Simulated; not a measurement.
## AlPNH7: molecular dynamics (part 1 of 4)

- system: AlPNH7
- method: RKS PBE0-D4/6-31G*

It belongs to a series of runs on one base structure; here: dynamics from the highest image of the converged band.

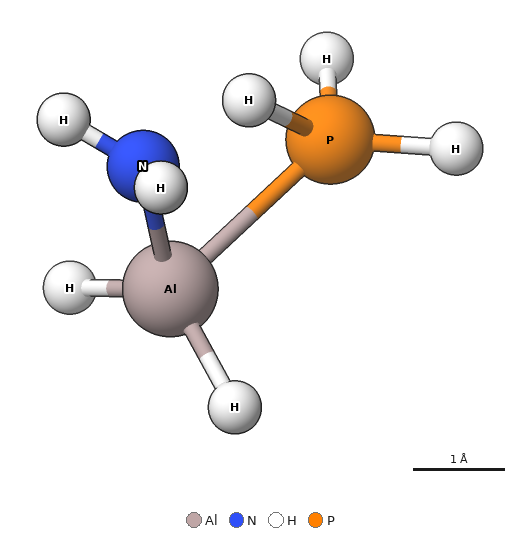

Fig. 1: The starting structure (ball-and-stick view, seen at a tilt). Sticks mark near contacts.

### Input file
```yaml
crystal:
  periodic: [false, false, false]
  atoms:
    - { symbol: Al, position_ang: [0.014184, 0.232277, 0.173847] }
    - { symbol: "N", position_ang: [-0.082359, -0.220905, 2.03672] }
    - { symbol: H, position_ang: [-0.823293, -0.845651, 2.344135] }
    - { symbol: H, position_ang: [0.774596, -0.505354, 2.504585] }
    - { symbol: H, position_ang: [1.508875, 0.281236, -0.381655] }
    - { symbol: H, position_ang: [-1.26135, -0.264245, -0.647027] }
    - { symbol: P, position_ang: [-0.530266, 2.456094, 1.15576] }
    - { symbol: H, position_ang: [-1.785705, 3.096148, 1.119669] }
    - { symbol: H, position_ang: [0.338549, 3.55135, 1.338406] }
    - { symbol: H, position_ang: [-0.402133, 1.267149, 2.235861] }
basis:
  gaussian: { orbitals: "6-31G*" }
hamiltonian:
  xc: pbe0
  dispersion: d4
md:
  timestep: 0.5
  n_steps: 200
  ensemble: nve
  temperature: 300.0
  initial_velocities: maxwell_boltzmann
  seed: 9316
```

Machine: 1 thread of Arm Neoverse V2, 24 GiB of memory available, shared host.

Launch command:
```bash
dft run input.yaml --threads 1 --pin off --max-ram 2048MiB --backend cpu --events-out ev --progress --plain --runs-dir out
```

### Output
```
Engine: dft, aarch64-unknown-linux-gnu
Functional definition: PBE0
  parameter a = 0.25
  parameter kappa = 0.804
  parameter beta = 0.06672455060314922
  exchange = (1 - a)*pbe_x(kappa = kappa, mu = beta*pi^2/3) + a*exact_x
  correlation = pbe_c(beta = beta)
746 factors; integrals over basis functions are off by at most 5.6e-4 eV
mean field evaluation 1: about -17474.6756 eV, gradient 4.9e1 eV
mean field evaluation 2: about -17466.6260 eV, gradient 7.4e1 eV
mean field evaluation 4: about -17479.5794 eV, gradient 2.2e0 eV
mean field evaluation 8: about -17479.6052 eV, gradient 2.8e-2 eV
mean field -17479.60515929 eV, -642.3636415018 hartree, gradient 7.6e-5 eV, S^2 0.000000; 0 other end points of the search recorded, 0 dependent functions left out
the calculation of the forces begins
reference -17479.60519342 eV, -642.3636427562 hartree; 21, 21 occupied and 46, 46 virtual orbitals, 746 factors
md step     0: t =     0.00 fs  T =   300.0 K  F+E_penalty+E_count = -17479.76602264 eV  E_kin = 0.310224 eV  conserved = -17479.45579864 eV  (24 SCF iters)
these checks for a lower state are left out or cut short: starts, cluster_reference, orbital_swaps, neighbouring_geometries, increment
746 factors; integrals over basis functions are off by at most 5.4e-4 eV
mean field evaluation 16: about -17479.5840 eV, gradient 8.6e-1 eV
mean field -17479.59753852 eV, -642.3633614438 hartree, gradient 9.1e-6 eV, S^2 0.000000; 0 other end points of the search recorded, 0 dependent functions left out
the calculation of the forces begins
reference -17479.59757267 eV, -642.3633626988 hartree; 21, 21 occupied and 46, 46 virtual orbitals, 746 factors
md step     1: t =     0.50 fs  T =   293.0 K  F+E_penalty+E_count = -17479.75866553 eV  E_kin = 0.302955 eV  conserved = -17479.45571097 eV  (28 SCF iters)
[... from here on the SCF iterations and repeated set-up lines of each step are left out, up to the last step ...]
md step     2: t =     1.00 fs  T =   273.2 K  F+E_penalty+E_count = -17479.73788610 eV  E_kin = 0.282542 eV  conserved = -17479.45534391 eV  (27 SCF iters)
md step     3: t =     1.50 fs  T =   246.4 K  F+E_penalty+E_count = -17479.70959389 eV  E_kin = 0.254759 eV  conserved = -17479.45483477 eV  (27 SCF iters)
md step     4: t =     2.00 fs  T =   219.9 K  F+E_penalty+E_count = -17479.68180117 eV  E_kin = 0.227395 eV  conserved = -17479.45440593 eV  (27 SCF iters)
md step     5: t =     2.50 fs  T =   200.2 K  F+E_penalty+E_count = -17479.66123262 eV  E_kin = 0.207001 eV  conserved = -17479.45423198 eV  (23 SCF iters)
md step     6: t =     3.00 fs  T =   189.9 K  F+E_penalty+E_count = -17479.65069382 eV  E_kin = 0.196368 eV  conserved = -17479.45432577 eV  (23 SCF iters)
md step     7: t =     3.50 fs  T =   187.9 K  F+E_penalty+E_count = -17479.64884712 eV  E_kin = 0.194294 eV  conserved = -17479.45455270 eV  (27 SCF iters)
md step     8: t =     4.00 fs  T =   190.9 K  F+E_penalty+E_count = -17479.65220061 eV  E_kin = 0.197450 eV  conserved = -17479.45475019 eV  (28 SCF iters)
md step     9: t =     4.50 fs  T =   196.1 K  F+E_penalty+E_count = -17479.65759828 eV  E_kin = 0.202770 eV  conserved = -17479.45482806 eV  (27 SCF iters)
md step    10: t =     5.00 fs  T =   202.0 K  F+E_penalty+E_count = -17479.66368109 eV  E_kin = 0.208894 eV  conserved = -17479.45478735 eV  (27 SCF iters)
md step    11: t =     5.50 fs  T =   209.2 K  F+E_penalty+E_count = -17479.67096212 eV  E_kin = 0.216280 eV  conserved = -17479.45468249 eV  (28 SCF iters)
md step    12: t =     6.00 fs  T =   219.0 K  F+E_penalty+E_count = -17479.68101202 eV  E_kin = 0.226429 eV  conserved = -17479.45458330 eV  (28 SCF iters)
md step    13: t =     6.50 fs  T =   232.9 K  F+E_penalty+E_count = -17479.69535329 eV  E_kin = 0.240804 eV  conserved = -17479.45454961 eV  (27 SCF iters)
md step    14: t =     7.00 fs  T =   251.3 K  F+E_penalty+E_count = -17479.71447653 eV  E_kin = 0.259858 eV  conserved = -17479.45461887 eV  (28 SCF iters)
md step    15: t =     7.50 fs  T =   273.1 K  F+E_penalty+E_count = -17479.73723898 eV  E_kin = 0.282446 eV  conserved = -17479.45479334 eV  (27 SCF iters)
md step    16: t =     8.00 fs  T =   295.7 K  F+E_penalty+E_count = -17479.76085605 eV  E_kin = 0.305825 eV  conserved = -17479.45503070 eV  (27 SCF iters)
md step    17: t =     8.50 fs  T =   315.6 K  F+E_penalty+E_count = -17479.78159872 eV  E_kin = 0.326349 eV  conserved = -17479.45524932 eV  (25 SCF iters)
md step    18: t =     9.00 fs  T =   329.5 K  F+E_penalty+E_count = -17479.79611177 eV  E_kin = 0.340766 eV  conserved = -17479.45534605 eV  (27 SCF iters)
md step    19: t =     9.50 fs  T =   336.3 K  F+E_penalty+E_count = -17479.80303282 eV  E_kin = 0.347798 eV  conserved = -17479.45523499 eV  (28 SCF iters)
md step    20: t =    10.00 fs  T =   337.9 K  F+E_penalty+E_count = -17479.80428903 eV  E_kin = 0.349387 eV  conserved = -17479.45490171 eV  (28 SCF iters)
md step    21: t =    10.50 fs  T =   339.2 K  F+E_penalty+E_count = -17479.80521659 eV  E_kin = 0.350764 eV  conserved = -17479.45445231 eV  (27 SCF iters)
md step    22: t =    11.00 fs  T =   346.9 K  F+E_penalty+E_count = -17479.81283530 eV  E_kin = 0.358738 eV  conserved = -17479.45409732 eV  (28 SCF iters)
md step    23: t =    11.50 fs  T =   366.1 K  F+E_penalty+E_count = -17479.83263608 eV  E_kin = 0.378604 eV  conserved = -17479.45403191 eV  (28 SCF iters)
md step    24: t =    12.00 fs  T =   397.8 K  F+E_penalty+E_count = -17479.86566282 eV  E_kin = 0.411367 eV  conserved = -17479.45429544 eV  (27 SCF iters)
md step    25: t =    12.50 fs  T =   438.3 K  F+E_penalty+E_count = -17479.90794303 eV  E_kin = 0.453204 eV  conserved = -17479.45473902 eV  (27 SCF iters, 3 dispersion substeps)
md step    26: t =    13.00 fs  T =   481.2 K  F+E_penalty+E_count = -17479.95271400 eV  E_kin = 0.497574 eV  conserved = -17479.45513958 eV  (28 SCF iters, 3 dispersion substeps)
md step    27: t =    13.50 fs  T =   520.7 K  F+E_penalty+E_count = -17479.99380637 eV  E_kin = 0.538464 eV  conserved = -17479.45534219 eV  (27 SCF iters, 3 dispersion substeps)
md step    28: t =    14.00 fs  T =   553.9 K  F+E_penalty+E_count = -17480.02806784 eV  E_kin = 0.572747 eV  conserved = -17479.45532084 eV  (28 SCF iters, 3 dispersion substeps)
md step    29: t =    14.50 fs  T =   580.9 K  F+E_penalty+E_count = -17480.05585836 eV  E_kin = 0.600709 eV  conserved = -17479.45514977 eV  (27 SCF iters, 3 dispersion substeps)
md step    30: t =    15.00 fs  T =   604.4 K  F+E_penalty+E_count = -17480.07996106 eV  E_kin = 0.625016 eV  conserved = -17479.45494514 eV  (27 SCF iters, 3 dispersion substeps)
md step    31: t =    15.50 fs  T =   627.6 K  F+E_penalty+E_count = -17480.10377100 eV  E_kin = 0.648954 eV  conserved = -17479.45481678 eV  (27 SCF iters, 3 dispersion substeps)
md step    32: t =    16.00 fs  T =   652.5 K  F+E_penalty+E_count = -17480.12953695 eV  E_kin = 0.674699 eV  conserved = -17479.45483791 eV  (27 SCF iters, 3 dispersion substeps)
md step    33: t =    16.50 fs  T =   679.0 K  F+E_penalty+E_count = -17480.15718419 eV  E_kin = 0.702159 eV  conserved = -17479.45502566 eV  (27 SCF iters, 3 dispersion substeps)
md step    34: t =    17.00 fs  T =   704.7 K  F+E_penalty+E_count = -17480.18402520 eV  E_kin = 0.728686 eV  conserved = -17479.45533932 eV  (27 SCF iters, 3 dispersion substeps)
md step    35: t =    17.50 fs  T =   725.0 K  F+E_penalty+E_count = -17480.20541859 eV  E_kin = 0.749732 eV  conserved = -17479.45568673 eV  (27 SCF iters, 3 dispersion substeps)
md step    36: t =    18.00 fs  T =   735.2 K  F+E_penalty+E_count = -17480.21624167 eV  E_kin = 0.760298 eV  conserved = -17479.45594392 eV  (25 SCF iters, 3 dispersion substeps)
md step    37: t =    18.50 fs  T =   731.9 K  F+E_penalty+E_count = -17480.21284675 eV  E_kin = 0.756858 eV  conserved = -17479.45598847 eV  (27 SCF iters, 3 dispersion substeps)
md step    38: t =    19.00 fs  T =   714.8 K  F+E_penalty+E_count = -17480.19493338 eV  E_kin = 0.739179 eV  conserved = -17479.45575405 eV  (27 SCF iters, 3 dispersion substeps)
md step    39: t =    19.50 fs  T =   687.7 K  F+E_penalty+E_count = -17480.16647025 eV  E_kin = 0.711176 eV  conserved = -17479.45529464 eV  (28 SCF iters, 3 dispersion substeps)
md step    40: t =    20.00 fs  T =   657.6 K  F+E_penalty+E_count = -17480.13476219 eV  E_kin = 0.679966 eV  conserved = -17479.45479645 eV  (27 SCF iters, 3 dispersion substeps)
md step    41: t =    20.50 fs  T =   631.5 K  F+E_penalty+E_count = -17480.10755143 eV  E_kin = 0.653060 eV  conserved = -17479.45449165 eV  (27 SCF iters, 3 dispersion substeps)
md step    42: t =    21.00 fs  T =   614.1 K  F+E_penalty+E_count = -17480.08952586 eV  E_kin = 0.635024 eV  conserved = -17479.45450211 eV  (27 SCF iters, 3 dispersion substeps)
md step    43: t =    21.50 fs  T =   605.1 K  F+E_penalty+E_count = -17480.08051167 eV  E_kin = 0.625759 eV  conserved = -17479.45475306 eV  (27 SCF iters, 3 dispersion substeps)
md step    44: t =    22.00 fs  T =   601.0 K  F+E_penalty+E_count = -17480.07657236 eV  E_kin = 0.621525 eV  conserved = -17479.45504702 eV  (27 SCF iters, 3 dispersion substeps)
md step    45: t =    22.50 fs  T =   597.4 K  F+E_penalty+E_count = -17480.07298574 eV  E_kin = 0.617775 eV  conserved = -17479.45521041 eV  (27 SCF iters, 3 dispersion substeps)
md step    46: t =    23.00 fs  T =   591.6 K  F+E_penalty+E_count = -17480.06694381 eV  E_kin = 0.611761 eV  conserved = -17479.45518286 eV  (27 SCF iters, 3 dispersion substeps)
md step    47: t =    23.50 fs  T =   583.7 K  F+E_penalty+E_count = -17480.05858649 eV  E_kin = 0.603578 eV  conserved = -17479.45500877 eV  (27 SCF iters, 3 dispersion substeps)
md step    48: t =    24.00 fs  T =   576.0 K  F+E_penalty+E_count = -17480.05039114 eV  E_kin = 0.595606 eV  conserved = -17479.45478493 eV  (27 SCF iters, 3 dispersion substeps)
md step    49: t =    24.50 fs  T =   571.6 K  F+E_penalty+E_count = -17480.04568474 eV  E_kin = 0.591075 eV  conserved = -17479.45461017 eV  (27 SCF iters, 3 dispersion substeps)
md step    50: t =    25.00 fs  T =   573.0 K  F+E_penalty+E_count = -17480.04706865 eV  E_kin = 0.592514 eV  conserved = -17479.45455504 eV  (22 SCF iters, 3 dispersion substeps)
md step    51: t =    25.50 fs  T =   580.8 K  F+E_penalty+E_count = -17480.05528585 eV  E_kin = 0.600641 eV  conserved = -17479.45464436 eV  (22 SCF iters, 3 dispersion substeps)
md step    52: t =    26.00 fs  T =   593.7 K  F+E_penalty+E_count = -17480.06882251 eV  E_kin = 0.613970 eV  conserved = -17479.45485272 eV  (27 SCF iters, 3 dispersion substeps)
md step    53: t =    26.50 fs  T =   608.5 K  F+E_penalty+E_count = -17480.08432376 eV  E_kin = 0.629212 eV  conserved = -17479.45511161 eV  (27 SCF iters, 3 dispersion substeps)
md step    54: t =    27.00 fs  T =   621.2 K  F+E_penalty+E_count = -17480.09772084 eV  E_kin = 0.642401 eV  conserved = -17479.45532033 eV  (27 SCF iters, 3 dispersion substeps)
md step    55: t =    27.50 fs  T =   629.0 K  F+E_penalty+E_count = -17480.10583462 eV  E_kin = 0.650460 eV  conserved = -17479.45537451 eV  (25 SCF iters, 3 dispersion substeps)
md step    56: t =    28.00 fs  T =   631.3 K  F+E_penalty+E_count = -17480.10799860 eV  E_kin = 0.652788 eV  conserved = -17479.45521084 eV  (27 SCF iters, 3 dispersion substeps)
md step    57: t =    28.50 fs  T =   630.6 K  F+E_penalty+E_count = -17480.10696060 eV  E_kin = 0.652095 eV  conserved = -17479.45486599 eV  (27 SCF iters, 3 dispersion substeps)
md step    58: t =    29.00 fs  T =   632.1 K  F+E_penalty+E_count = -17480.10818903 eV  E_kin = 0.653685 eV  conserved = -17479.45450425 eV  (27 SCF iters, 3 dispersion substeps)
md step    59: t =    29.50 fs  T =   641.1 K  F+E_penalty+E_count = -17480.11730205 eV  E_kin = 0.662960 eV  conserved = -17479.45434232 eV  (22 SCF iters, 3 dispersion substeps)
md step    60: t =    30.00 fs  T =   659.8 K  F+E_penalty+E_count = -17480.13679338 eV  E_kin = 0.682294 eV  conserved = -17479.45449966 eV  (22 SCF iters, 3 dispersion substeps)
md step    61: t =    30.50 fs  T =   686.0 K  F+E_penalty+E_count = -17480.16427897 eV  E_kin = 0.709384 eV  conserved = -17479.45489519 eV  (27 SCF iters, 3 dispersion substeps)
md step    62: t =    31.00 fs  T =   714.0 K  F+E_penalty+E_count = -17480.19368892 eV  E_kin = 0.738375 eV  conserved = -17479.45531362 eV  (27 SCF iters, 3 dispersion substeps)
md step    63: t =    31.50 fs  T =   737.8 K  F+E_penalty+E_count = -17480.21850607 eV  E_kin = 0.762947 eV  conserved = -17479.45555894 eV  (27 SCF iters, 3 dispersion substeps)
md step    64: t =    32.00 fs  T =   753.5 K  F+E_penalty+E_count = -17480.23477646 eV  E_kin = 0.779213 eV  conserved = -17479.45556364 eV  (27 SCF iters, 3 dispersion substeps)
md step    65: t =    32.50 fs  T =   760.9 K  F+E_penalty+E_count = -17480.24224385 eV  E_kin = 0.786858 eV  conserved = -17479.45538590 eV  (27 SCF iters, 3 dispersion substeps)
md step    66: t =    33.00 fs  T =   762.4 K  F+E_penalty+E_count = -17480.24353842 eV  E_kin = 0.788391 eV  conserved = -17479.45514790 eV  (27 SCF iters, 3 dispersion substeps)
md step    67: t =    33.50 fs  T =   761.4 K  F+E_penalty+E_count = -17480.24231282 eV  E_kin = 0.787341 eV  conserved = -17479.45497143 eV  (27 SCF iters, 3 dispersion substeps)
md step    68: t =    34.00 fs  T =   760.5 K  F+E_penalty+E_count = -17480.24132626 eV  E_kin = 0.786390 eV  conserved = -17479.45493614 eV  (27 SCF iters, 3 dispersion substeps)
md step    69: t =    34.50 fs  T =   760.2 K  F+E_penalty+E_count = -17480.24116754 eV  E_kin = 0.786107 eV  conserved = -17479.45506094 eV  (27 SCF iters, 3 dispersion substeps)
md step    70: t =    35.00 fs  T =   758.8 K  F+E_penalty+E_count = -17480.23993860 eV  E_kin = 0.784634 eV  conserved = -17479.45530462 eV  (27 SCF iters, 3 dispersion substeps)
md step    71: t =    35.50 fs  T =   752.7 K  F+E_penalty+E_count = -17480.23390223 eV  E_kin = 0.778323 eV  conserved = -17479.45557953 eV  (28 SCF iters, 3 dispersion substeps)
md step    72: t =    36.00 fs  T =   738.0 K  F+E_penalty+E_count = -17480.21887732 eV  E_kin = 0.763103 eV  conserved = -17479.45577418 eV  (27 SCF iters, 3 dispersion substeps)
md step    73: t =    36.50 fs  T =   712.0 K  F+E_penalty+E_count = -17480.19202971 eV  E_kin = 0.736254 eV  conserved = -17479.45577536 eV  (27 SCF iters, 3 dispersion substeps)
md step    74: t =    37.00 fs  T =   675.1 K  F+E_penalty+E_count = -17480.15360880 eV  E_kin = 0.698093 eV  conserved = -17479.45551608 eV  (25 SCF iters, 3 dispersion substeps)
md step    75: t =    37.50 fs  T =   631.4 K  F+E_penalty+E_count = -17480.10791463 eV  E_kin = 0.652885 eV  conserved = -17479.45502974 eV  (27 SCF iters, 3 dispersion substeps)
md step    76: t =    38.00 fs  T =   588.1 K  F+E_penalty+E_count = -17480.06266144 eV  E_kin = 0.608180 eV  conserved = -17479.45448121 eV  (28 SCF iters, 3 dispersion substeps)
md step    77: t =    38.50 fs  T =   553.4 K  F+E_penalty+E_count = -17480.02636736 eV  E_kin = 0.572256 eV  conserved = -17479.45411133 eV  (28 SCF iters, 3 dispersion substeps)
md step    78: t =    39.00 fs  T =   532.5 K  F+E_penalty+E_count = -17480.00471934 eV  E_kin = 0.550634 eV  conserved = -17479.45408541 eV  (23 SCF iters, 3 dispersion substeps)
md step    79: t =    39.50 fs  T =   525.8 K  F+E_penalty+E_count = -17479.99810854 eV  E_kin = 0.543733 eV  conserved = -17479.45437565 eV  (28 SCF iters, 3 dispersion substeps)
md step    80: t =    40.00 fs  T =   529.2 K  F+E_penalty+E_count = -17480.00205179 eV  E_kin = 0.547264 eV  conserved = -17479.45478772 eV  (28 SCF iters, 3 dispersion substeps)
md step    81: t =    40.50 fs  T =   536.7 K  F+E_penalty+E_count = -17480.01011089 eV  E_kin = 0.555007 eV  conserved = -17479.45510380 eV  (28 SCF iters, 3 dispersion substeps)
md step    82: t =    41.00 fs  T =   543.5 K  F+E_penalty+E_count = -17480.01722200 eV  E_kin = 0.562014 eV  conserved = -17479.45520790 eV  (29 SCF iters, 3 dispersion substeps)
md step    83: t =    41.50 fs  T =   547.8 K  F+E_penalty+E_count = -17480.02155477 eV  E_kin = 0.566443 eV  conserved = -17479.45511169 eV  (28 SCF iters, 3 dispersion substeps)
md step    84: t =    42.00 fs  T =   550.7 K  F+E_penalty+E_count = -17480.02441335 eV  E_kin = 0.569503 eV  conserved = -17479.45491055 eV  (29 SCF iters, 3 dispersion substeps)
md step    85: t =    42.50 fs  T =   555.1 K  F+E_penalty+E_count = -17480.02878580 eV  E_kin = 0.574060 eV  conserved = -17479.45472547 eV  (29 SCF iters, 3 dispersion substeps)
md step    86: t =    43.00 fs  T =   563.6 K  F+E_penalty+E_count = -17480.03746455 eV  E_kin = 0.582814 eV  conserved = -17479.45465010 eV  (23 SCF iters, 3 dispersion substeps)
md step    87: t =    43.50 fs  T =   577.1 K  F+E_penalty+E_count = -17480.05154488 eV  E_kin = 0.596819 eV  conserved = -17479.45472578 eV  (23 SCF iters, 3 dispersion substeps)
md step    88: t =    44.00 fs  T =   594.6 K  F+E_penalty+E_count = -17480.06976662 eV  E_kin = 0.614834 eV  conserved = -17479.45493216 eV  (29 SCF iters, 3 dispersion substeps)
md step    89: t =    44.50 fs  T =   612.7 K  F+E_penalty+E_count = -17480.08882864 eV  E_kin = 0.633628 eV  conserved = -17479.45520062 eV  (29 SCF iters, 3 dispersion substeps)
md step    90: t =    45.00 fs  T =   627.7 K  F+E_penalty+E_count = -17480.10449136 eV  E_kin = 0.649058 eV  conserved = -17479.45543367 eV  (30 SCF iters, 3 dispersion substeps)
md step    91: t =    45.50 fs  T =   635.9 K  F+E_penalty+E_count = -17480.11314387 eV  E_kin = 0.657616 eV  conserved = -17479.45552814 eV  (30 SCF iters, 3 dispersion substeps)
md step    92: t =    46.00 fs  T =   636.3 K  F+E_penalty+E_count = -17480.11342496 eV  E_kin = 0.658014 eV  conserved = -17479.45541063 eV  (30 SCF iters, 3 dispersion substeps)
md step    93: t =    46.50 fs  T =   630.7 K  F+E_penalty+E_count = -17480.10730529 eV  E_kin = 0.652216 eV  conserved = -17479.45508951 eV  (26 SCF iters, 3 dispersion substeps)
md step    94: t =    47.00 fs  T =   623.9 K  F+E_penalty+E_count = -17480.09985151 eV  E_kin = 0.645159 eV  conserved = -17479.45469214 eV  (30 SCF iters, 3 dispersion substeps)
md step    95: t =    47.50 fs  T =   621.6 K  F+E_penalty+E_count = -17480.09719375 eV  E_kin = 0.642767 eV  conserved = -17479.45442682 eV  (30 SCF iters, 3 dispersion substeps)
md step    96: t =    48.00 fs  T =   627.5 K  F+E_penalty+E_count = -17480.10336327 eV  E_kin = 0.648911 eV  conserved = -17479.45445188 eV  (23 SCF iters, 3 dispersion substeps)
md step    97: t =    48.50 fs  T =   641.3 K  F+E_penalty+E_count = -17480.11794741 eV  E_kin = 0.663198 eV  conserved = -17479.45474904 eV  (22 SCF iters, 3 dispersion substeps)
md step    98: t =    49.00 fs  T =   658.8 K  F+E_penalty+E_count = -17480.13636325 eV  E_kin = 0.681229 eV  conserved = -17479.45513458 eV  (27 SCF iters, 3 dispersion substeps)
md step    99: t =    49.50 fs  T =   674.2 K  F+E_penalty+E_count = -17480.15260510 eV  E_kin = 0.697208 eV  conserved = -17479.45539687 eV  (27 SCF iters, 3 dispersion substeps)
md step   100: t =    50.00 fs  T =   683.7 K  F+E_penalty+E_count = -17480.16246625 eV  E_kin = 0.707036 eV  conserved = -17479.45542998 eV  (28 SCF iters, 3 dispersion substeps)
md step   101: t =    50.50 fs  T =   686.6 K  F+E_penalty+E_count = -17480.16522348 eV  E_kin = 0.709955 eV  conserved = -17479.45526886 eV  (27 SCF iters, 3 dispersion substeps)
```

Cost: the PBE0-D4/6-31G* dynamics run behind this (10 atoms in its input) needed 9.7 min (wall time) on one thread of Arm Neoverse V2. The machine was shared, and the program was a development build.
